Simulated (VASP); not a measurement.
Input of the run:

POSCAR:
```
Ag3SF
4.5821
    1.000008729622      0.000000000000      0.000000000000
    0.000000000000      1.000008729622      0.000000000000
    0.000000000000      0.000000000000      1.000008729622
Ag S F
3 1 1
Direct
    0.0000000000      0.5000000000      0.5000000000
    0.5000000000      0.0000000000      0.5000000000
    0.5000000000      0.5000000000      0.0000000000
    0.0000000000      0.0000000000      0.0000000000
    0.5000000000      0.5000000000      0.5000000000
```

INCAR.step1:
```
ALGO = Fast
EDIFF = 1E-6
ENCUT = 520
GGA = PS
ISIF = 2
ISMEAR = -1
IVDW = 13
LASPH = True
LCHARG = True
LREAL = False
LWAVE = True
NELM = 60
PREC = Accurate
SIGMA = 0.05
```

INCAR.step2:
```
ALGO = Fast
CUTOFF_MU = 6.1052
CUTOFF_SIGMA = 1.0
CUTOFF_TYPE = erfc
EDIFF = 1E-6
ENCUT = 520
GGA = PS
ICHARG = 11
ISIF = 2
ISMEAR = -1
ISTART = 1
ISYM = -1
IVDW = 13
LASPH = True
LCHARG = False
LREAL = False
LSCDM = True
LWAVE = False
NBANDS = 35
NELM = 60
NUM_WANN = 29
PREC = Accurate
SIGMA = 0.05
```

KPOINTS:
```
k-points
0
Gamma
  3 3 3
```

KPOINTS_OPT:
```
path GXMGRX,MR
12
line-mode
reciprocal
 0.0000000000  0.0000000000  0.0000000000  G
 0.0000000000  0.5000000000  0.0000000000  X

 0.0000000000  0.5000000000  0.0000000000  X
 0.5000000000  0.5000000000  0.0000000000  M

 0.5000000000  0.5000000000  0.0000000000  M
 0.0000000000  0.0000000000  0.0000000000  G

 0.0000000000  0.0000000000  0.0000000000  G
 0.5000000000  0.5000000000  0.5000000000  R

 0.5000000000  0.5000000000  0.5000000000  R
 0.0000000000  0.5000000000  0.0000000000  X

 0.5000000000  0.5000000000  0.0000000000  M
 0.5000000000  0.5000000000  0.5000000000  R
```

KPOINTS_WAN:
```
path GXMGRX,MR
12
line-mode
reciprocal
 0.0000000000  0.0000000000  0.0000000000  G
 0.0000000000  0.5000000000  0.0000000000  X

 0.0000000000  0.5000000000  0.0000000000  X
 0.5000000000  0.5000000000  0.0000000000  M

 0.5000000000  0.5000000000  0.0000000000  M
 0.0000000000  0.0000000000  0.0000000000  G

 0.0000000000  0.0000000000  0.0000000000  G
 0.5000000000  0.5000000000  0.5000000000  R

 0.5000000000  0.5000000000  0.5000000000  R
 0.0000000000  0.5000000000  0.0000000000  X

 0.5000000000  0.5000000000  0.0000000000  M
 0.5000000000  0.5000000000  0.5000000000  R
```

System: cubic antiperovskite-type Ag₃SF, space group Pm-3m, 5 atoms in the cell.

Method: PBEsol with D4 dispersion, VASP PAW PBE potentials, release 54 (Ag, S, F), no spin polarisation, no spin-orbit coupling, 3×3×3 k mesh, 520 eV cutoff, Fermi-Dirac smearing of 0.05 eV (VASP 6.6.1).

What will the band structure look like? The path is Γ–X–M–Γ–R–X|M–R.

A metal: 2 bands cross the Fermi level along this path. Bands cross the Fermi level on Γ–X, X–M, M–Γ, Γ–R and M–R, and not on R–X. At R the nearest levels lie 1.34 eV below and 3.30 eV above the Fermi level.

The k mesh is coarse (spacing up to 0.46 Å⁻¹), so the values aren't converged. The PAW data sets were made with another functional. The cell was built by a generator and needn't be a form met in nature. Bands are joined in order of energy, so crossings between the computed points show as kinks or gaps.

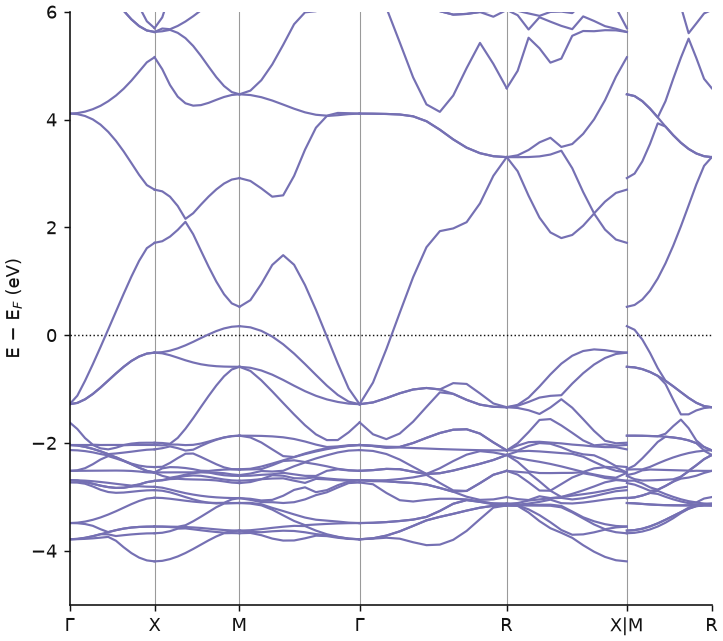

Band structure. Energies are counted from the Fermi level.

Run time: the VASP run behind this (5 atoms in its input) took 1.7 min of wall time on one MPI rank of Intel Xeon 6975P-C (Granite Rapids). Command: `mpirun -np 1 vasp_std > vasp.out`. The host was shared with other jobs.
